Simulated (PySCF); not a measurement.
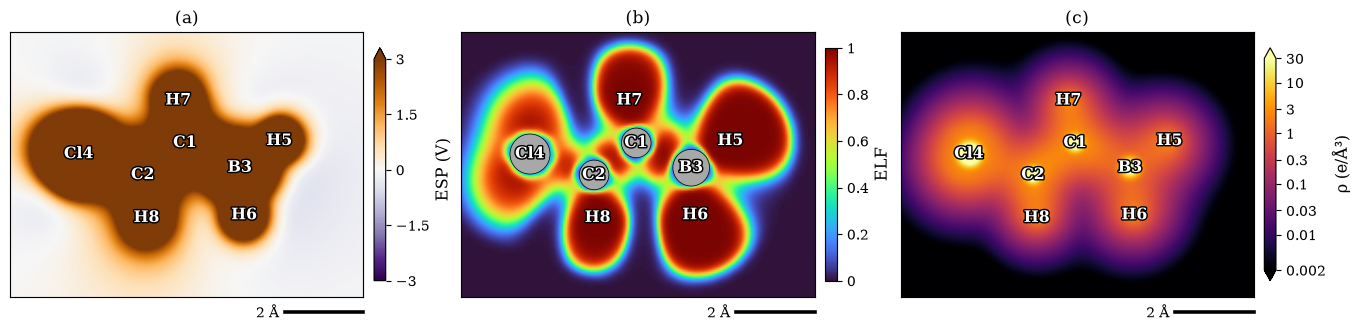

*C₂H₄BCl. (a) molecular electrostatic potential; (b) ELF; (c) total electron density on the molecular plane. Grey discs cover the atomic cores in the ELF map.*

Geometry: PBE0-D3(BJ)/def2-SVP.

Theory: Gaussian-basis quantum chemistry of an isolated molecule with PySCF, energy and nuclear gradient, functional PBE0 in PySCF 2.14.0.

```xyz
8

C    -0.5507    0.8134    1.7225
C     0.3093   -0.2096    1.5605
B    -1.9447    0.7054    1.0899
Cl    1.9015   -0.2563    2.1944
H    -2.7561    1.5938    1.1998
H    -2.2342   -0.2924    0.4680
H    -0.2156    1.6816    2.2999
H     0.0498   -1.1116    0.9973
```

Q: Interpret the plot.

A:
- The plane passes through C, B, Cl and H nuclei.
- C–C (1.35 Å): the density is about 2.3 e/Å³ at the midpoint; the ELF peaks at about 0.95 between the atoms (localised, covalent bonding).
- C–B (1.53 Å): ρ is about 1.5 e/Å³ halfway; the ELF peaks at about 1 between the atoms: a covalent bond.
- C–Cl (1.71 Å): ρ is about 1.5 e/Å³ halfway; the ELF peaks at about 0.90 between the atoms; a shared electron pair.
- C–H (1.09 Å): ρ is about 2.1 e/Å³ halfway; the ELF climbs to about 1 towards the hydrogen, as it does in any bond to H: a covalent bond by its length.
- B–H (1.21 Å): ρ at the midpoint is about 1.2 e/Å³; the ELF climbs to about 1 towards the hydrogen: a covalent bond by its length.
- The ELF also peaks beside Cl4, away from the bonds: lone-pair regions.
- Outside the dense part of the molecule the potential is most negative (−0.4 V) near H5.

Timing: the PySCF run behind this (8 atoms in its input) took 30 s (wall time) on 2 threads of Intel Xeon Platinum 8259CL (Skylake/Cascade Lake). The host was shared with other jobs, which can slow a run.
